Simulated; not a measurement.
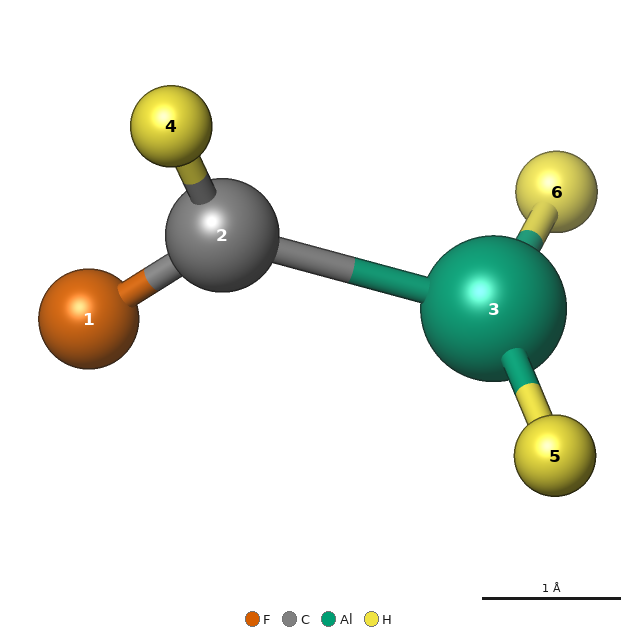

Atoms carry their numbers in the input. Charge +1, singlet. The geometry was computed by an optimisation with PBE0-D4/def2-TZVP. No frequency run is at hand to confirm it as a minimum.

Q: What is the geometry at Al3?

A: Al3 has 3 neighbours (C2 at 2.09, H5 at 1.56, H6 at 1.56 Å); the arrangement is trigonal planar.

Q: How are the neighbours of atom 2 arranged?

A: C2 has 3 neighbours (F1 at 1.26, Al3 at 2.09, H4 at 1.10 Å); the arrangement is trigonal planar.

Timing: the PBE0-D4/def2-TZVP relaxation behind this (6 atoms in its input) took 27 s of wall time on 2 threads of Arm Neoverse V2. The host was shared, and the program was a development build.
